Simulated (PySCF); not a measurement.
# Geometry relaxation of CH$_{7}$FOSi (part 1 of 4)

CH$_{7}$FOSi, computed with RKS PBE0-D4/def2-TZVP, density fitting (PySCF 2.14.0).

The geometry is a transition state displaced along its imaginary mode. The reaction was set up to form Si1–C7 and F2–H6 and to break Si1–F2 and H6–C7 (atoms counted from 1 in the order of the input); sticks are drawn by distance alone. The run did not end well.

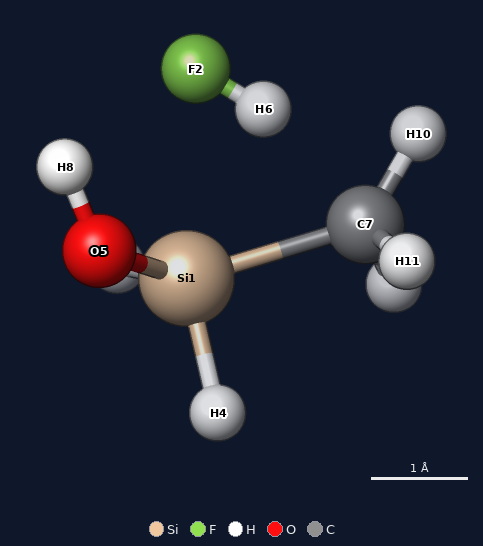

The structure as given in the input (ball-and-stick view, seen at a tilt; atoms are numbered from 1 in the order of the input). Bond lengths as drawn: C–H 1.08 to 1.11 Å, C–Si 1.96 Å, F–H 0.82 Å, H–O 0.96 Å, H–Si 1.46 to 1.49 Å and O–Si 1.65 Å.

Input
```python
import json, numpy as np
from pyscf import gto, scf, dft, mp, cc
EV, BOHR = 27.211386245988, 0.529177210903
mol = gto.M(atom="""
Si -0.681661 0.234201 -0.481630
F 1.493801 0.516075 -0.686054
H -0.547666 -0.243482 -1.882975
H -2.010421 -0.118015 0.003273
O -0.728968 1.873342 -0.311010
H 1.221752 -0.031241 -0.134698
C 0.253435 -0.934114 0.783641
H 0.037699 2.396196 -0.553838
H -0.205266 -1.876447 0.512446
H 1.307011 -1.217427 1.005583
H -0.139716 -0.599087 1.745262
""", basis="def2-tzvp", charge=0, spin=0, max_memory=8670, verbose=0)
def mean_field(mol, dm=None):
    mf = dft.RKS(mol, xc="pbe0").density_fit()
    mf.conv_tol = 1e-9; mf.grids.level = 4
    mf.kernel(dm0=dm)
    if not mf.converged: mf = mf.newton().run(mf.mo_coeff, mf.mo_occ)
    assert mf.converged
    return mf
def d4(mol):
    from pyscf.dispersion.dftd4 import DFTD4Dispersion
    real = gto.M(atom=[(mol.atom_pure_symbol(i), mol.atom_coord(i)) for i in range(11)], unit='B', charge=mol.charge, spin=None, basis='def2-svp', verbose=0)
    r = DFTD4Dispersion(real, xc="pbe0", atm=True).get_dispersion(grad=True); return r["energy"], r["gradient"]
def energy_and_gradient(mol, dm=None):
    mf = mean_field(mol, dm); e, g = d4(mol)
    return mf, (mf.e_tot + e) * EV, (mf.nuc_grad_method().kernel()[:11] + g) * EV / BOHR
out = {}
# rational-function steps on a BFGS-updated Hessian; the first Hessian (eV/A^2) comes from GFN2-xTB
H = np.load("h0.npy"); x = mol.atom_coords(unit="A").ravel(); dm = old = None; trust = 0.2; steps = []
for it in range(90):
    mol.set_geom_(x.reshape(-1, 3), unit="A"); mf, e, g = energy_and_gradient(mol, dm); g = g.ravel(); dm = mf.make_rdm1()
    print(f"relax step {it + 1}: E = {e:.6f} eV, largest force component {abs(g).max():.4f} eV/A", flush=True); steps.append([e, x.reshape(-1, 3).tolist(), (-g).reshape(-1, 3).tolist()])
    if abs(g).max() < 0.008: out['converged'] = True; break
    if old is not None:
        s, z = x - old[0], g - old[1]
        if s @ z > 1e-8: H = H + np.outer(z, z) / (s @ z) - np.outer(H @ s, H @ s) / (s @ H @ s)
        trust = max(0.03, trust / 2) if e > old[2] + 1e-4 else min(0.35, trust * 1.3)
    w, V = np.linalg.eigh(H); w = np.maximum(abs(w), 0.08); f = V.T @ g; M = np.diag(np.append(w, 0.0)); M[-1, :-1] = M[:-1, -1] = f
    dx = V @ (-f / (w - np.linalg.eigvalsh(M)[0])); big = np.linalg.norm(dx.reshape(-1, 3), axis=1).max(); dx *= min(1, trust / big)
    old = (x, g, e); x = x + dx
out.update(energy=e, forces=steps[-1][2], positions=steps[-1][1], steps=steps)
out['s2'] = mf.spin_square()[0]; out['nelec'] = mol.nelec
print(f"Total energy {out['energy']:.6f} eV, <S^2> {out['s2']:.4f}")
json.dump(out, open("out.json", "w"), default=float)
```

Launch command:
```bash
OMP_NUM_THREADS=4 python run.py
```

The program's output
```
76 eV, largest force component 0.2394 eV/A
relax step 10: E = -13787.597597 eV, largest force component 0.2863 eV/A
relax step 11: E = -13787.600756 eV, largest force component 0.2471 eV/A
relax step 12: E = -13787.607321 eV, largest force component 0.2606 eV/A
relax step 13: E = -13787.612044 eV, largest force component 0.1284 eV/A
relax step 14: E = -13787.615403 eV, largest force component 0.2057 eV/A
relax step 15: E = -13787.620128 eV, largest force component 0.1891 eV/A
relax step 16: E = -13787.623773 eV, largest force component 0.1738 eV/A
relax step 17: E = -13787.627663 eV, largest force component 0.2266 eV/A
relax step 18: E = -13787.632965 eV, largest force component 0.1776 eV/A
relax step 19: E = -13787.634868 eV, largest force component 0.3873 eV/A
relax step 20: E = -13787.635405 eV, largest force component 0.2033 eV/A
relax step 21: E = -13787.637185 eV, largest force component 0.1197 eV/A
relax step 22: E = -13787.638013 eV, largest force component 0.1141 eV/A
relax step 23: E = -13787.638471 eV, largest force component 0.0462 eV/A
relax step 24: E = -13787.638446 eV, largest force component 0.0965 eV/A
relax step 25: E = -13787.638876 eV, largest force component 0.0418 eV/A
relax step 26: E = -13787.638975 eV, largest force component 0.0352 eV/A
relax step 27: E = -13787.639070 eV, largest force component 0.0154 eV/A
relax step 28: E = -13787.639184 eV, largest force component 0.0310 eV/A
relax step 29: E = -13787.639304 eV, largest force component 0.0547 eV/A
relax step 30: E = -13787.639513 eV, largest force component 0.0656 eV/A
relax step 31: E = -13787.639882 eV, largest force component 0.0433 eV/A
relax step 32: E = -13787.640232 eV, largest force component 0.0445 eV/A
relax step 33: E = -13787.640616 eV, largest force component 0.0447 eV/A
relax step 34: E = -13787.641202 eV, largest force component 0.0692 eV/A
relax step 35: E = -13787.641889 eV, largest force component 0.0703 eV/A
relax step 36: E = -13787.642323 eV, largest force component 0.1707 eV/A
relax step 37: E = -13787.641347 eV, largest force component 0.1389 eV/A
relax step 38: E = -13787.643085 eV, largest force component 0.1439 eV/A
relax step 39: E = -13787.642994 eV, largest force component 0.1638 eV/A
relax step 40: E = -13787.643936 eV, largest force component 0.0884 eV/A
relax step 41: E = -13787.644596 eV, largest force component 0.1086 eV/A
relax step 42: E = -13787.645509 eV, largest force component 0.1360 eV/A
relax step 43: E = -13787.647119 eV, largest force component 0.0998 eV/A
relax step 44: E = -13787.647107 eV, largest force component 0.2752 eV/A
relax step 45: E = -13787.648867 eV, largest force component 0.2419 eV/A
relax step 46: E = -13787.649822 eV, largest force component 0.0831 eV/A
relax step 47: E = -13787.651192 eV, largest force component 0.0793 eV/A
relax step 48: E = -13787.653113 eV, largest force component 0.1175 eV/A
relax step 49: E = -13787.655009 eV, largest force component 0.1892 eV/A
relax step 50: E = -13787.655001 eV, largest force component 0.2804 eV/A
relax step 51: E = -13787.659113 eV, largest force component 0.2349 eV/A
relax step 52: E = -13787.660592 eV, largest force component 0.1240 eV/A
relax step 53: E = -13787.663439 eV, largest force component 0.1590 eV/A
relax step 54: E = -13787.667075 eV, largest force component 0.3965 eV/A
relax step 55: E = -13787.672515 eV, largest force component 0.3592 eV/A
relax step 56: E = -13787.636571 eV, largest force component 1.2055 eV/A
relax step 57: E = -13787.668686 eV, largest force component 1.2248 eV/A
relax step 58: E = -13787.590447 eV, largest force component 1.9490 eV/A
relax step 59: E = -13787.679509 eV, largest force component 0.3539 eV/A
relax step 60: E = -13787.701672 eV, largest force component 0.4008 eV/A
relax step 61: E = -13787.711380 eV, largest force component 0.6046 eV/A
relax step 62: E = -13787.718464 eV, largest force component 0.4265 eV/A
relax step 63: E = -13787.729126 eV, largest force component 0.4110 eV/A
relax step 64: E = -13787.739607 eV, largest force component 0.8418 eV/A
relax step 65: E = -13787.751184 eV, largest force component 0.4026 eV/A
relax step 66: E = -13787.773492 eV, largest force component 0.4632 eV/A
relax step 67: E = -13787.776976 eV, largest force component 0.9016 eV/A
relax step 68: E = -13787.789719 eV, largest force component 0.2626 eV/A
relax step 69: E = -13787.794321 eV, largest force component 0.6474 eV/A
relax step 70: E = -13787.816334 eV, largest force component 0.4884 eV/A
relax step 71: E = -13787.826662 eV, largest force component 0.3240 eV/A
relax step 72: E = -13787.838558 eV, largest force component 0.7196 eV/A
relax step 73: E = -13787.851581 eV, largest force component 0.4610 eV/A
relax step 74: E = -13787.850914 eV, largest force component 0.3815 eV/A
relax step 75: E = -13787.828767 eV, largest force component 1.2597 eV/A
relax step 76: E = -13787.870252 eV, largest force component 0.3478 eV/A
relax step 77: E = -13787.871977 eV, largest force component 0.3923 eV/A
relax step 78: E = -13787.887812 eV, largest force component 0.2433 eV/A
relax step 79: E = -13787.890657 eV, largest force component 0.3010 eV/A
relax step 80: E = -13787.897979 eV, largest force component 0.2083 eV/A
relax step 81: E = -13787.905699 eV, largest force component 0.2196 eV/A
relax step 82: E = -13787.912376 eV, largest force component 0.5058 eV/A
relax step 83: E = -13787.919604 eV, largest force component 0.2814 eV/A
relax step 84: E = -13787.925762 eV, largest force component 0.1523 eV/A
relax step 85: E = -13787.929437 eV, largest force component 0.3309 eV/A
relax step 86: E = -13787.933710 eV, largest force component 0.0813 eV/A
relax step 87: E = -13787.936280 eV, largest force component 0.2068 eV/A
relax step 88: E = -13787.937113 eV, largest force component 0.1450 eV/A
relax step 89: E = -13787.937829 eV, largest force component 0.1617 eV/A
relax step 90: E = -13787.938321 eV, largest force component 0.0555 eV/A
```

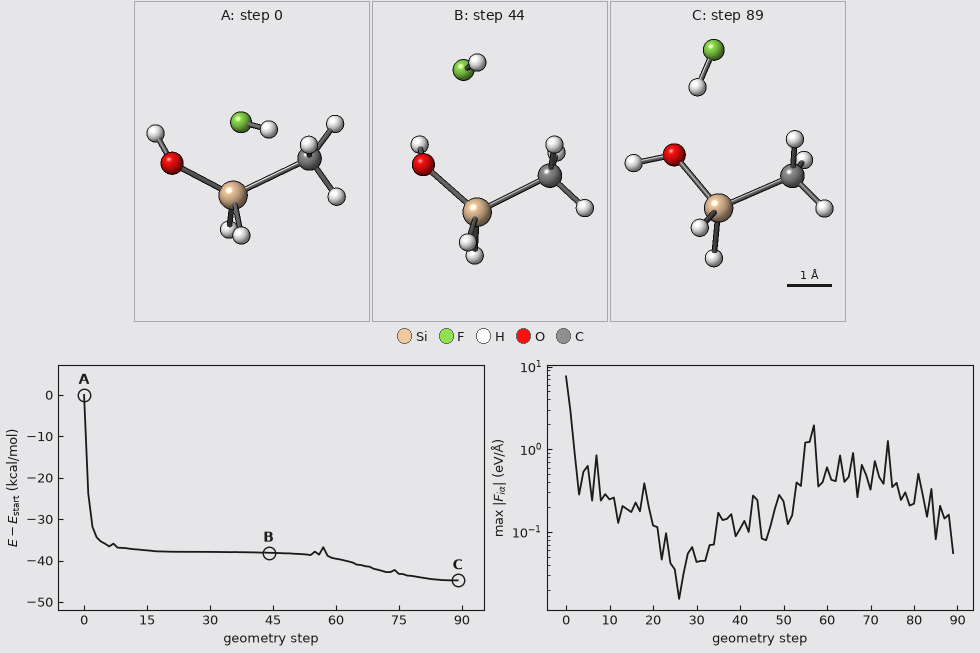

Frames of the relaxation (ball-and-stick view, seen at a tilt) above the curves, on which the letters mark them (steps are counted from 0).

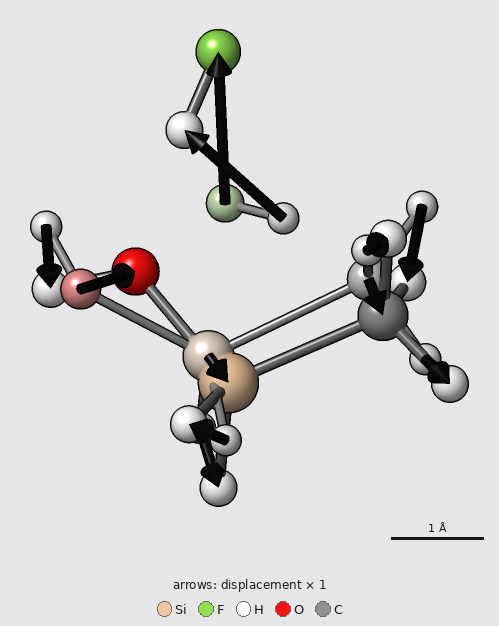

Start (faint) and end (solid) with the displacements as black arrows, at true length (ball-and-stick view, seen at a tilt). The two geometries are laid on each other by the best rigid fit. The relaxation stopped without meeting its thresholds, so the last structure isn't shown to be converged. The energy falls by 44.8 kcal/mol in 89 geometry steps. Largest force component: 7.6 eV/Å at the start, 0.056 eV/Å at the end. The largest move after the best rigid fit is that of F2, 1.79 Å. By element the largest moves are F 1.79 Å, H 1.49 Å, O 1.06 Å, C 0.43 Å, Si 0.39 Å. Among the contacts that change: F2–H6 0.823 → 0.943 Å, Si1–C7 1.960 → 1.849 Å, Si1–H4 1.458 → 1.487 Å, Si1–O5 1.649 → 1.674 Å. Among the angles that change: Si1–C7–H10 137.1° → 110.5°, H4–Si1–C7 94.4° → 112.5°, O5–Si1–C7 122.7° → 105.7°. (Atoms are counted from 1 in the order of the input.)

```
Total energy -13787.938321 eV, <S^2> 0.0000
```

Trajectory as extended XYZ (Å, eV, eV/Å), 70 of the 90 frames kept, from step=1 to step=90
```
11
Properties=species:S:1:pos:R:3:forces:R:3 step=1 energy=-13785.99565
Si   -0.6817    0.2342   -0.4816   -0.7827  -0.1835   0.2021
F     1.4938    0.5161   -0.6861    4.7965   7.6052  -7.6096
H    -0.5477   -0.2435   -1.8830    0.0589   0.0086   0.1173
H    -2.0104   -0.1180    0.0033   -0.5856  -0.1020   0.0419
O    -0.7290    1.8733   -0.3110    0.1539  -0.1784   0.1080
H     1.2218   -0.0312   -0.1347   -2.1481  -6.6526   6.7031
C     0.2534   -0.9341    0.7836   -0.5974  -0.2486   0.7330
H     0.0377    2.3962   -0.5538   -0.0186  -0.1592  -0.0207
H    -0.2053   -1.8764    0.5124   -0.3698  -0.3937   0.1470
H     1.3070   -1.2174    1.0056   -0.3260   0.5239  -0.5169
H    -0.1397   -0.5991    1.7453   -0.1813  -0.2193   0.0948
11
Properties=species:S:1:pos:R:3:forces:R:3 step=2 energy=-13787.02851
Si   -0.7499    0.2035   -0.4445   -0.3916  -0.0830   0.0803
F     1.6642    0.5896   -0.7606    2.0273   2.9438  -2.9278
H    -0.5444   -0.2494   -1.8453    0.0185   0.0061   0.0948
H    -2.1118   -0.1416   -0.0095   -0.3045  -0.0174  -0.0353
O    -0.7184    1.8372   -0.2631    0.0856  -0.0695   0.0918
H     1.3761    0.0027   -0.1686   -0.8108  -2.5298   2.5522
C     0.1923   -0.9243    0.7932   -0.2741  -0.0080   0.0759
H     0.0539    2.3301   -0.5500   -0.0232  -0.2135   0.0028
H    -0.2479   -1.8901    0.5408   -0.1346  -0.1739   0.1395
H     1.2626   -1.1438    0.9383   -0.1062   0.2565  -0.2392
H    -0.1768   -0.6139    1.7695   -0.0862  -0.1114   0.1651
11
Properties=species:S:1:pos:R:3:forces:R:3 step=4 energy=-13787.48773
Si   -0.8693    0.1503   -0.4274   -0.1140   0.0440  -0.0374
F     1.9243    0.7279   -0.7985    0.0933  -0.0859   0.1873
H    -0.5363   -0.2723   -1.8123   -0.0693  -0.0328   0.0002
H    -2.2907   -0.1341   -0.1050    0.0365   0.0012  -0.0589
O    -0.6977    1.7707   -0.2246    0.0169   0.0055   0.0376
H     1.5815    0.1102   -0.1803    0.1946   0.2366  -0.2803
C     0.0894   -0.9163    0.7956   -0.2827  -0.1612   0.1902
H     0.1380    2.1462   -0.5126   -0.0035  -0.0493  -0.0108
H    -0.3032   -1.9284    0.6333    0.0471   0.0200   0.0407
H     1.1766   -1.0416    0.8298    0.0627   0.0361  -0.0906
H    -0.2107   -0.6120    1.8021    0.0187  -0.0143   0.0222
11
Properties=species:S:1:pos:R:3:forces:R:3 step=5 energy=-13787.53009
Si   -0.9183    0.1278   -0.4166   -0.0557   0.1695   0.1591
F     2.0125    0.8140   -0.8036   -0.1697  -0.3540   0.4474
H    -0.6026   -0.2957   -1.7996    0.0081  -0.0388  -0.1090
H    -2.3451   -0.1312   -0.1131   -0.0208   0.0245  -0.0115
O    -0.6856    1.7447   -0.1975    0.2380  -0.0542  -0.1469
H     1.6613    0.1918   -0.1887    0.3170   0.4590  -0.4916
C     0.0540   -0.9319    0.7955    0.3194  -0.1325   0.2703
H     0.1665    2.0754   -0.5114   -0.2494  -0.0766   0.0836
H    -0.3280   -1.9551    0.6827    0.0888   0.0528   0.0120
H     1.1620   -1.0279    0.7309   -0.5350  -0.0099   0.0062
H    -0.1712   -0.6126    1.8238    0.0595  -0.0405  -0.2194
11
Properties=species:S:1:pos:R:3:forces:R:3 step=6 energy=-13787.55408
Si   -0.9244    0.0981   -0.4506   -0.3711  -0.2564  -0.2967
F     2.1872    0.9559   -0.6562   -0.4473  -0.5992   0.6149
H    -0.5035   -0.3321   -1.8274   -0.0752   0.0469   0.2124
H    -2.3974   -0.1335   -0.2759    0.3260   0.0732  -0.0202
O    -0.6741    1.7041   -0.2360   -0.2319  -0.0130   0.1209
H     1.7887    0.3201   -0.0830    0.4808   0.6299  -0.5823
C    -0.0356   -0.9641    0.8098   -0.0652  -0.1320  -0.2071
H     0.1777    2.0303   -0.5165    0.3034   0.1723  -0.1102
H    -0.3591   -1.9979    0.6676   -0.1230  -0.0686   0.0070
H     1.0509   -1.0248    0.7576    0.2564   0.0702  -0.0114
H    -0.3013   -0.6626    1.8163   -0.0531   0.0762   0.2728
11
Properties=species:S:1:pos:R:3:forces:R:3 step=7 energy=-13787.58239
Si   -0.9685    0.0697   -0.4309    0.1283   0.2105   0.1137
F     2.2318    1.0418   -0.6440   -0.1913  -0.2216   0.2330
H    -0.6314   -0.4304   -1.7847   -0.0678  -0.0318  -0.1472
H    -2.4084   -0.0550   -0.1335   -0.1212  -0.0571  -0.0433
O    -0.6439    1.6846   -0.3037    0.1838  -0.1650  -0.0678
H     1.8565    0.4259   -0.0544    0.2087   0.2390  -0.2003
C    -0.0394   -0.9937    0.8040   -0.1199   0.1247   0.1600
H     0.1976    1.9827   -0.6676   -0.1432  -0.0461   0.0692
H    -0.3958   -2.0236    0.7191   -0.0790  -0.0311  -0.0067
H     1.0414   -1.0616    0.6767    0.1941   0.0119  -0.0698
H    -0.2309   -0.6538    1.8264    0.0077  -0.0333  -0.0406
11
Properties=species:S:1:pos:R:3:forces:R:3 step=9 energy=-13787.59538
Si   -0.9947    0.0318   -0.4287    0.0906   0.0700   0.0287
F     2.2650    1.1514   -0.6086    0.0536   0.2109  -0.2017
H    -0.7036   -0.4751   -1.7956    0.0179  -0.0285  -0.0501
H    -2.4394   -0.1060   -0.1478   -0.0703   0.0019   0.0449
O    -0.6516    1.6384   -0.3097    0.1844   0.0305  -0.1021
H     1.9204    0.5323   -0.0229   -0.0545  -0.1963   0.2394
C    -0.0341   -0.9986    0.8092    0.1713  -0.0058  -0.1562
H     0.1827    1.9398   -0.6888   -0.1880  -0.0669   0.0863
H    -0.3896   -2.0304    0.7499   -0.0042  -0.0645   0.0073
H     1.0517   -1.0488    0.6234   -0.2239  -0.0016   0.0442
H    -0.1970   -0.6491    1.8288    0.0234   0.0503   0.0594
```

Run time: the PBE0-D4/def2-TZVP run behind this (11 atoms in its input) lasted 17 min of wall time on 4 threads of Arm Neoverse V1. The host was shared with other jobs, which can slow a run.
